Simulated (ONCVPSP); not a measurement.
Run report: Co, pseudopotential generation (part 1 of 2)

Cobalt (Co, Z = 27), core [Ne] 3s2, reference valence 3p6 3d7.5 4s1.5, valence charge 15. Computed at this level: ONCV potential, LDA (Perdew-Wang 92), fully relativistic, made with ONCVPSP 4.0.1.

Input:
```
# ATOM AND REFERENCE CONFIGURATION
# atsym  z   nc   nv     iexc    psfile
  Co 27.00    4    3  -001012      upf
#
#   n    l    f
    1    0    2.00
    2    0    2.00
    2    1    6.00
    3    0    2.00
    3    1    6.00
    3    2    7.50
    4    0    1.50
#
# PSEUDOPOTENTIAL AND OPTIMIZATION
# lmax
    2
#
#   l,   rc,      ep,       ncon, nbas, qcut
    0    2.55    0.00    4    7    3.00
    1    0.75    0.00    4    8   11.70
    2    1.30    0.00    4    9   14.40
#
# LOCAL POTENTIAL
# lloc, lpopt,  rc(5),   dvloc0
    4    1    0.60    0.00
#
# VANDERBILT-KLEINMAN-BYLANDER PROJECTORs
# l, nproj, debl
    0    1    1.40
    1    2    0.70
    2    2    3.60
#
# MODEL CORE CHARGE
# icmod, fcfact, rcfact
    1    0.35    0.00
#
# LOG DERIVATIVE ANALYSIS
# epsh1, epsh2, depsh
   -4.00    5.00    0.02
#
# OUTPUT GRID
# rlmax, drl
    6.00    0.01
#
# TEST CONFIGURATIONS
# ncnf
    4
# nvcnf
#   n    l    f
    3
    3    1    6.00
    3    2    7.00
    4    0    2.00
#
    3
    3    1    6.00
    3    2    7.00
    4    0    1.00
#
    3
    3    1    6.00
    3    2    7.00
    4    0    0.00
#
    4
    3    1    6.00
    3    2    6.00
    4    0    2.00
    4    1    1.00
#
```

Command:
```bash
oncvpspr.x < Co.dat > Co.out
```

Output (extracts):
```
ONCVPSP  (Optimized Norm-Conservinng Vanderbilt PSeudopotential)
relativistic version 4.0.1

#   n    l    f        energy (Ha)
    1    0    2.00    -2.7828098D+02
    2    0    2.00    -3.2850591D+01
    2    1    6.00    -2.7982143D+01    -2.8525672D+01
    3    0    2.00    -3.6480285D+00
    3    1    6.00    -2.2924548D+00    -2.3605029D+00
    3    2    7.50    -2.2902536D-01    -2.3578504D-01
    4    0    1.50    -1.8771486D-01

Reference configufation results
  iterations    31
  all-electron total energy (Ha)   -1.39084671D+03

Begin loop to  construct optimized pseudo wave functions
and semi-local pseudopoentials for all angular momenta

Calculating optimized projector #   1

 for l=   0

    Fraction of norm inside rc  0.421195
    Optimizing pswf for qcut=   3.01 a_B^-1,  ecut=   4.52 Ha
    Residual kinetic energy error=  4.10D-04 Ha

    Energy error per electron        Cutoff
         Ha          eV             Ha
         0.01000     0.27211        2.28
         0.00100     0.02721        3.92
         0.00010     0.00272       11.01
         0.00001     0.00027       18.14

WARNING wellstate: negative energy specified for n= 4 l=  1
WARNING scattering state with energy  0.25000000
WARNING will be used for the first projector

   Wellstate for l =  1  n =  4 kap= -2
     eigenvalue =   0.2500
     asymptotic potential =   0.7500
     half-point radius =  3.4716

Calculating optimized projector #   1

 for l=   1

    Fraction of norm inside rc  0.463239
    Optimizing pswf for qcut=  11.69 a_B^-1,  ecut=  68.35 Ha
    Residual kinetic energy error=  7.50D-04 Ha

    Energy error per electron        Cutoff
         Ha          eV             Ha
         0.01000     0.27211       27.78
         0.00100     0.02721       65.00
         0.00010     0.00272      273.99
         0.00001     0.00027      361.10

Calculating optimized projector #   2

 for l=   1

    Fraction of norm inside rc  0.035762
    Optimizing pswf for qcut=  11.69 a_B^-1,  ecut=  68.35 Ha
    Residual kinetic energy error=  9.22D-05 Ha

    Energy error per electron        Cutoff
         Ha          eV             Ha
         0.01000     0.27211       20.70
         0.00100     0.02721       29.58
         0.00010     0.00272       67.33
         0.00001     0.00027      403.49

   Wellstate for l =  1  n =  4 kap=  1
     eigenvalue =  -1.6605

Calculating optimized projector #   1

 for l=   1

    Fraction of norm inside rc  0.475424
    Optimizing pswf for qcut=  11.69 a_B^-1,  ecut=  68.35 Ha
    Residual kinetic energy error=  7.72D-04 Ha

    Energy error per electron        Cutoff
         Ha          eV             Ha
         0.01000     0.27211       28.24
         0.00100     0.02721       65.19
         0.00010     0.00272      282.89
         0.00001     0.00027      363.59

Calculating optimized projector #   2

 for l=   1

    Fraction of norm inside rc  0.035759
    Optimizing pswf for qcut=  11.69 a_B^-1,  ecut=  68.35 Ha
    Residual kinetic energy error=  9.03D-05 Ha

    Energy error per electron        Cutoff
         Ha          eV             Ha
         0.01000     0.27211       21.25
         0.00100     0.02721       30.07
         0.00010     0.00272       67.05
         0.00001     0.00027      389.89

   Wellstate for l =  2  n =  5 kap= -3
     eigenvalue =   3.3710
     asymptotic potential =   3.8710
     half-point radius =  2.7010

Calculating optimized projector #   1

 for l=   2

    Fraction of norm inside rc  0.704599
    Optimizing pswf for qcut=  14.39 a_B^-1,  ecut= 103.47 Ha
    Residual kinetic energy error=  1.21D-06 Ha

    Energy error per electron        Cutoff
         Ha          eV             Ha
         0.01000     0.27211       56.07
         0.00100     0.02721       67.81
         0.00010     0.00272       77.44
         0.00001     0.00027       85.57

Calculating optimized projector #   2

 for l=   2

    Fraction of norm inside rc  0.103705
    Optimizing pswf for qcut=  14.39 a_B^-1,  ecut= 103.47 Ha
    Residual kinetic energy error=  9.54D-08 Ha

    Energy error per electron        Cutoff
         Ha          eV             Ha
         0.01000     0.27211       57.39
         0.00100     0.02721       70.99
         0.00010     0.00272       81.83
         0.00001     0.00027       90.43

   Wellstate for l =  2  n =  5 kap=  2
     eigenvalue =   3.3642

Calculating optimized projector #   1

 for l=   2

    Fraction of norm inside rc  0.709234
    Optimizing pswf for qcut=  14.39 a_B^-1,  ecut= 103.47 Ha
    Residual kinetic energy error=  1.09D-06 Ha

    Energy error per electron        Cutoff
         Ha          eV             Ha
         0.01000     0.27211       56.68
         0.00100     0.02721       68.58
         0.00010     0.00272       78.61
         0.00001     0.00027       86.81

Calculating optimized projector #   2

 for l=   2

    Fraction of norm inside rc  0.104075
    Optimizing pswf for qcut=  14.39 a_B^-1,  ecut= 103.47 Ha
    Residual kinetic energy error=  1.06D-07 Ha

    Energy error per electron        Cutoff
         Ha          eV             Ha
         0.01000     0.27211       57.68
         0.00100     0.02721       71.30
         0.00010     0.00272       82.12
         0.00001     0.00027       90.72

Construct Vanderbilt / Kleinmman-Bylander projectors

B matrix Hermiticity error, ll=  1  kap= -2
   1   2    2.9630D-04

  Orthonormal projector coefficients  1.4990E+01  4.6007E+00

B matrix Hermiticity error, ll=  1  kap=  1
   1   2    3.0796D-04

  Orthonormal projector coefficients  1.4588E+01  4.3371E+00

B matrix Hermiticity error, ll=  2  kap= -3
   1   2   -3.4391D-04

  Orthonormal projector coefficients -5.5484E+00 -2.9591E+00

B matrix Hermiticity error, ll=  2  kap=  2
   1   2   -3.4621D-04

  Orthonormal projector coefficients -5.5754E+00 -2.8657E+00

 Orthonormal scalar projector coefficients, l =  1
  1.4848E+01  4.5091E+00  1.1610E-02  1.7274E-04

 Orthonormal spin-orbit projector coefficients, l =  1
  7.0421E-01 -3.6666E-01  1.2330E-01 -1.6870E-02

 Orthonormal scalar projector coefficients, l =  2
 -5.5589E+00 -2.9220E+00 -9.3651E-05 -5.1705E-06

 Orthonormal spin-orbit projector coefficients, l =  2
 -5.1027E-02  2.2874E-02  2.7045E-03 -1.1074E-03

Model core correction analysis
  based on d2Exc/dn_idn_j

d2excae - all-electron derivatives

   -2.790284D-02   -2.048063D-02   -1.921005D-03
   -2.048070D-02   -1.840872D-02   -4.593250D-03
   -1.920979D-03   -4.592942D-03   -8.969195D-03

d2excps - pseudofunction derivatives with no core correction

   -4.405027D-02   -3.385224D-02   -2.410784D-03
   -3.385263D-02   -2.872140D-02   -6.053248D-03
   -2.410733D-03   -6.052580D-03   -1.119306D-02

rms 2nd derivative error    9.033188E-03

Polynomial model core charge

d2excps - pseudofunction derivatives with core correction

   -3.655214D-02   -2.874822D-02   -2.254435D-03
   -2.874840D-02   -2.504657D-02   -5.873808D-03
   -2.254375D-03   -5.873137D-03   -1.110635D-02

rms 2nd derivative error    5.412411E-03

Pseudoatom total energy -106.919588

Diagnostic tests using Vanderbilt-Kleinman-Bylander pseudopotentials
  relativistic with J = L +/- 1/2 projectors

   l  kap   rcore       rmatch      e in        delta e    norm test   slope test

   0  -1   2.5645436   2.6424087  -0.1877149  -0.0000005   0.9999997   1.0000068

   1  -2   0.7523571   0.7752003  -2.2924548  -0.0001299   1.0001856   1.0003745
   1   1   0.7523571   0.7752003  -2.3605029   0.0000770   1.0002008   1.0001869
   1  -2   0.7523571   0.7752003   0.2500000   0.0000478   1.0004814   1.0004814
   1   1   0.7523571   0.7752003   0.2437593   0.0000735   1.0004885   1.0004885

   2  -3   1.3044825   1.3440894  -0.2290254  -0.0000094   1.0000860   1.0001175
   2   2   1.3044825   1.3440894  -0.2357850   0.0000067   1.0000979   1.0000675
   2  -3   1.3044825   1.3440894   3.3709746   0.0000943   1.0002266   1.0002266
   2   2   1.3044825   1.3440894   3.3688483   0.0001043   1.0002251   1.0002251

Diagnostic tests using Vanderbilt-Kleinman-Bylander pseudopotentials
  relativistic with scalar and spin-orbit non-local projectors

   l  kap   rcore       rmatch      e in        delta e    norm test   slope test

   0  -1   2.5645436   2.6424087  -0.1877149  -0.0000005   0.9999997   1.0000068

   1  -2   0.7523571   0.7752003  -2.2924548  -0.0003072   1.0001829   1.0001413
   1   1   0.7523571   0.7752003  -2.3605029  -0.0001050   1.0001993   0.9999733
   1  -2   0.7523571   0.7752003   0.2500000  -0.0003795   1.0004942   1.0004942
   1   1   0.7523571   0.7752003   0.2437593  -0.0003564   1.0005013   1.0005013

   2  -3   1.3044825   1.3440894  -0.2290254   0.0000152   1.0000830   1.0001583
   2   2   1.3044825   1.3440894  -0.2357850   0.0000315   1.0000946   1.0001074
   2  -3   1.3044825   1.3440894   3.3709746   0.0001058   1.0002304   1.0002304
   2   2   1.3044825   1.3440894   3.3688483   0.0001156   1.0002289   1.0002289

Ghost test for J = L + 1/2

 Testing for bound ghosts
   n   l    E NL Schr. Eq   E Basis Diag.   E Cutoff

       0                      -11.917256     19.04  WARNING - GHOST(-)
   1   0       -0.187715       -0.185488     19.04

   2   1       -2.292585       -2.274451    532.64

   3   2       -0.229035       -0.221706    260.41

 Testing for highly-localized positive-energy ghosts
       l    <radius>/rc     E Basis Diag.   E Cutoff

Ghost test for J = L - 1/2

 Testing for bound ghosts
   n   l    E NL Schr. Eq   E Basis Diag.   E Cutoff

       0                      -11.917256     19.04  WARNING - GHOST(-)
   1   0       -0.187715       -0.185488     19.04

   2   1       -2.360426       -2.343886    532.64

   3   2       -0.235778       -0.228747    260.41

 Testing for highly-localized positive-energy ghosts
       l    <radius>/rc     E Basis Diag.   E Cutoff

Test configuration 0

   n   l kap    f        eae           eps        diff
   1   0  -1  2.0000 -278.28097587
   2   0  -1  2.0000  -32.85059102
   2   1  -2  4.0000  -27.98214311
   2   1   1  2.0000  -28.52567244
   3   0  -1  2.0000   -3.64802845
   3   1  -2  4.0000   -2.29245480   -2.29258466   -1.30E-04
   3   1   1  2.0000   -2.36050291   -2.36042593    7.70E-05
   3   2  -3  4.5000   -0.22902536   -0.22903475   -9.40E-06
   3   2   2  3.0000   -0.23578504   -0.23577834    6.70E-06
   4   0  -1  1.5000   -0.18771486   -0.18771536   -4.97E-07

    Total energies and differences
      AE_ref= -1.39084671E+03  AE_tst= -1.39084671E+03  dif=  0.00E+00
      PS_ref= -1.06919588E+02  PS_tst= -1.06919588E+02  dif= -1.36E-12
      PSP excitation error=  1.36E-12

Test configuration 1

   n   l kap    f        eae           eps        diff
   1   0  -1  2.0000 -278.37567885
   2   0  -1  2.0000  -32.95717956
   2   1  -2  4.0000  -28.08758078
   2   1   1  2.0000  -28.63099494
   3   0  -1  2.0000   -3.74285610
   3   1  -2  4.0000   -2.38450497   -2.38581318   -1.31E-03
   3   1   1  2.0000   -2.45306394   -2.45421202   -1.15E-03
   3   2  -3  4.2000   -0.30810538   -0.30809100    1.44E-05
   3   2   2  2.8000   -0.31521326   -0.31519985    1.34E-05
   4   0  -1  2.0000   -0.20848588   -0.20788656    5.99E-04

    Total energies and differences
      AE_ref= -1.39084671E+03  AE_tst= -1.39081053E+03  dif=  3.62E-02
      PS_ref= -1.06919588E+02  PS_tst= -1.06883252E+02  dif=  3.63E-02
      PSP excitation error= -1.53E-04

Test configuration 2

   n   l kap    f        eae           eps        diff
   1   0  -1  2.0000 -278.70488842
   2   0  -1  2.0000  -33.27924554
   2   1  -2  4.0000  -28.41024372
   2   1   1  2.0000  -28.95372106
   3   0  -1  2.0000   -4.06993130
   3   1  -2  4.0000   -2.71198334   -2.71084964    1.13E-03
   3   1   1  2.0000   -2.78043428   -2.77908055    1.35E-03
   3   2  -3  4.2000   -0.63240866   -0.63100592    1.40E-03
   3   2   2  2.8000   -0.63960446   -0.63818191    1.42E-03
   4   0  -1  1.0000   -0.48038565   -0.48013992    2.46E-04

    Total energies and differences
      AE_ref= -1.39084671E+03  AE_tst= -1.39046916E+03  dif=  3.78E-01
      PS_ref= -1.06919588E+02  PS_tst= -1.06542426E+02  dif=  3.77E-01
      PSP excitation error=  3.82E-04

Test configuration 3

   n   l kap    f        eae           eps        diff
   1   0  -1  2.0000 -279.08702575
   2   0  -1  2.0000  -33.65026464
   2   1  -2  4.0000  -28.78218726
   2   1   1  2.0000  -29.32576399
   3   0  -1  2.0000   -4.44704622
   3   1  -2  4.0000   -3.08933772   -3.08749127    1.85E-03
   3   1   1  2.0000   -3.15768830   -3.15552546    2.16E-03
   3   2  -3  4.2000   -1.00378800   -1.00302549    7.63E-04
   3   2   2  2.8000   -1.01111672   -1.01030565    8.11E-04
   4   0  -1  0.0000   -0.77566368   -0.77566368    0.00E+00

    Total energies and differences
      AE_ref= -1.39084671E+03  AE_tst= -1.38984155E+03  dif=  1.01E+00
      PS_ref= -1.06919588E+02  PS_tst= -1.05913910E+02  dif=  1.01E+00
      PSP excitation error= -5.18E-04

Test configuration 4

   n   l kap    f        eae           eps        diff
   1   0  -1  2.0000 -278.67543796
   2   0  -1  2.0000  -33.28512040
   2   1  -2  4.0000  -28.41276357
   2   1   1  2.0000  -28.95591462
   3   0  -1  2.0000   -4.03371995
   3   1  -2  4.0000   -2.66818079   -2.66731129    8.70E-04
   3   1   1  2.0000   -2.73811645   -2.73710168    1.01E-03
   3   2  -3  3.6000   -0.56336107   -0.55891181    4.45E-03
   3   2   2  2.4000   -0.57124147   -0.56680533    4.44E-03
   4   0  -1  2.0000   -0.29255349   -0.29066057    1.89E-03
   4   1  -2  0.6667   -0.10005020   -0.09955581    4.94E-04
   4   1   1  0.3333   -0.10312329   -0.10259003    5.33E-04

    Total energies and differences
      AE_ref= -1.39084671E+03  AE_tst= -1.39045109E+03  dif=  3.96E-01
      PS_ref= -1.06919588E+02  PS_tst= -1.06525337E+02  dif=  3.94E-01
      PSP excitation error=  1.36E-03
```

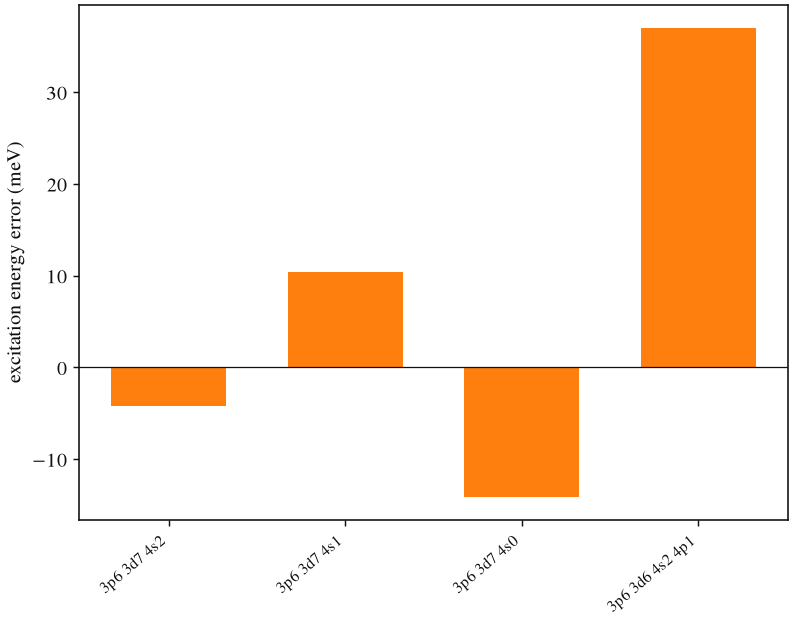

*Errors, all-electron minus pseudo, of the energies of valence configurations relative to the unpolarised reference 3p6 3d7.5 4s1.5.*

- Worst configuration: 3p6 3d6 4s2 4p1 (neutral): the error is +37 meV on an all-electron energy of +10.77 eV relative to the reference, or 0.34 %.
- Configurations within 10 meV and within 50 meV: 1 and 4 of 4. The potential isn't sound: its ghost test gives GHOST(-) flagged for s at -324.3 eV; no localised positive-energy state flagged.

(Continued in part 2.) Outcome of the run: generated, with a ghost state.

Cost: the ONCVPSP run behind this needed 4.9 s of wall time on one thread (processor not recorded).
